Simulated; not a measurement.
# Work function of K(110) under C

PBEsol in the unnamed code; the work function is that of the covered face.

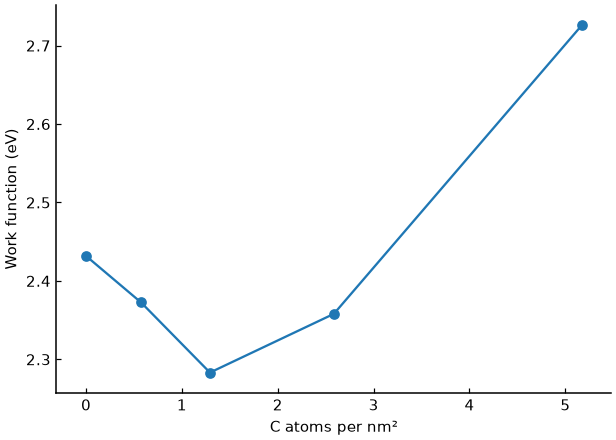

The clean face has 2.43 eV. With C the work function first falls to 2.28 eV at 1.3 per nm² and then rises to 2.73 eV at 5.2 per nm², the densest layer that was run. Whether layers this dense form on the real surface isn't tested.

Values given without a source come from calculations.

Wall times in the study that this comes from, which may hold more runs than are used here (unnamed code, PBEsol, cutoff 420 eV), all on 4 threads of Intel Xeon Platinum 8375C at 2.90GHz (Ice Lake), shared host:

| run | formula | atoms | k-mesh | wall time |
| --- | --- | --- | --- | --- |
| relaxation of atoms | K | 4 | 7×7×1 | 9 s |
| relaxation of atoms | K36C | 37 | 3×3×1 | 36 min |
| relaxation of atoms and DOS | K16C | 17 | 4×4×1 | 9.2 min |
| relaxation of atoms and DOS | K8C | 18 | 4×4×1 | 10 min |
| relaxation of atoms | K4C | 5 | 7×7×1 | 1.8 min |
